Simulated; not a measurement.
# States layer by layer in Si/Hf(0001)

The density of states of Si/Hf(0001), projected onto the atoms of each layer (PBE, 6 × 6 k-points in the plane). Symbols along the top name the layers, the dashed line is the Fermi level. The brightest or darkest 1 % of values share one colour.

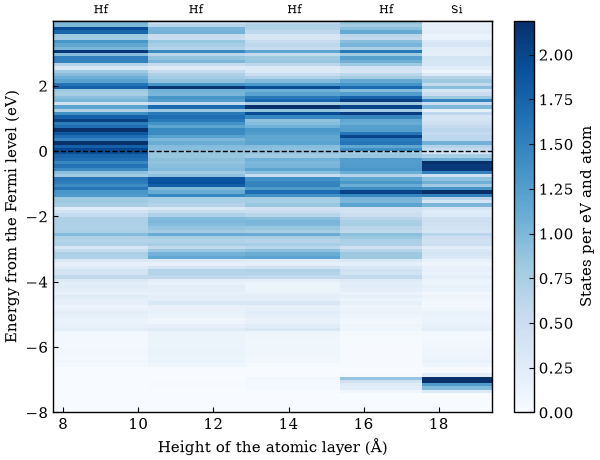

Within 1 eV of the Fermi level the Hf layer at 9.0 Å has the most states, 1.68 per eV and atom, and the Si layer at 18.5 Å (one atom a cell, where full layers have four) the fewest, 0.93. There is one Si atom to 35.5 Å² of surface. Si sits on the upper face alone, in fcc hollows; whether it would rather sit elsewhere isn't told here. The lower face is bare. Spin–orbit coupling is left out.

Values given without a source come from calculations.

Measured cost: 6.2 min on 4 threads of Arm Neoverse V1, shared host (relaxation of atoms and DOS, PBE, Hf16Si, 17 atoms, k-mesh 6×6×1, cutoff 420 eV).
